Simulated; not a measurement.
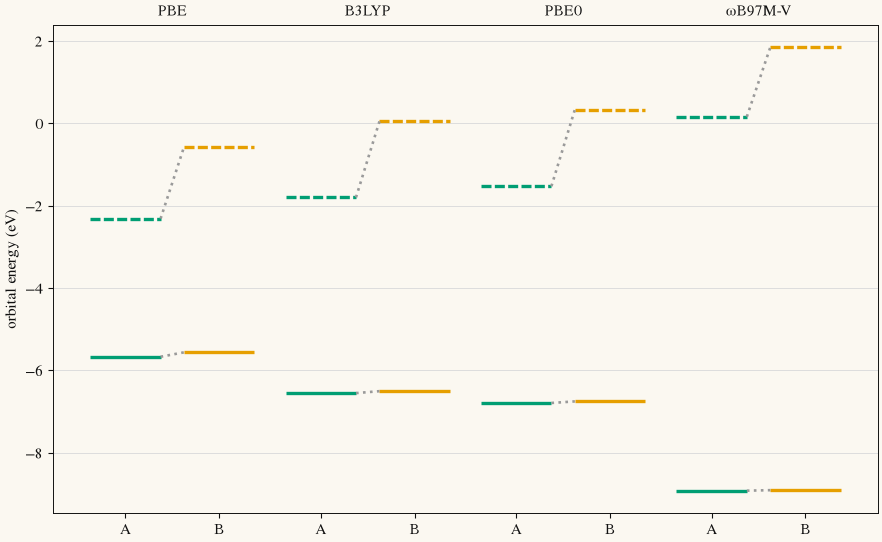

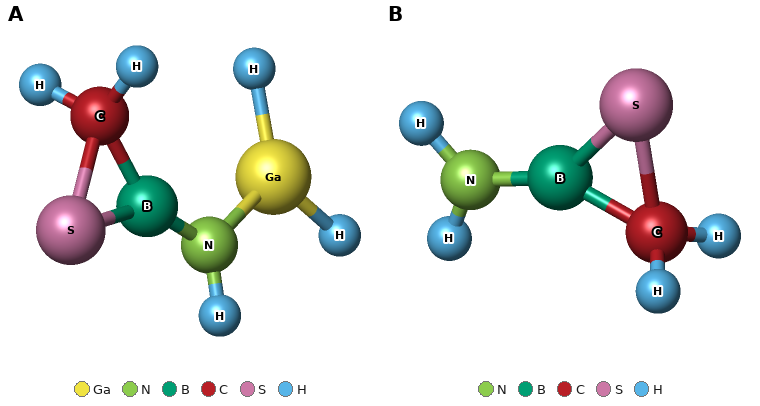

One change: A, CH₅BGaNS (SMILES [GaH2][NH]B1CS1), becomes B, CH₄BNS (SMILES NB1CS1). GaH₂ on N is replaced by H. HOMO (solid) and LUMO (dashed) computed in def2-TZVPP at PBE0-D4/def2-TZVP geometries, both minima by their frequencies, gas phase. Empty levels above zero depend strongly on the basis.

Question: What does the change do to HOMO and LUMO?

Answer: PBE: the HOMO rises by 0.11 eV, the LUMO rises by 1.74 eV, and the separation goes from 3.35 to 4.99 eV. B3LYP: the HOMO rises by 0.05 eV, the LUMO rises by 1.84 eV, and the separation goes from 4.75 to 6.55 eV. PBE0: the HOMO rises by 0.04 eV, the LUMO rises by 1.86 eV, and the separation goes from 5.26 to 7.08 eV. ωB97M-V: the HOMO hardly moves, the LUMO rises by 1.68 eV, and the separation goes from 9.08 to 10.75 eV.

Question: Do the functionals agree on the effect?

Answer: They agree on the direction for both levels; the HOMO shift lies between 0.01 and 0.11 eV and the LUMO shift between 1.68 and 1.86 eV, while the separations themselves differ by up to 5.8 eV between functionals.

Caveats: one conformer of each flexible molecule.
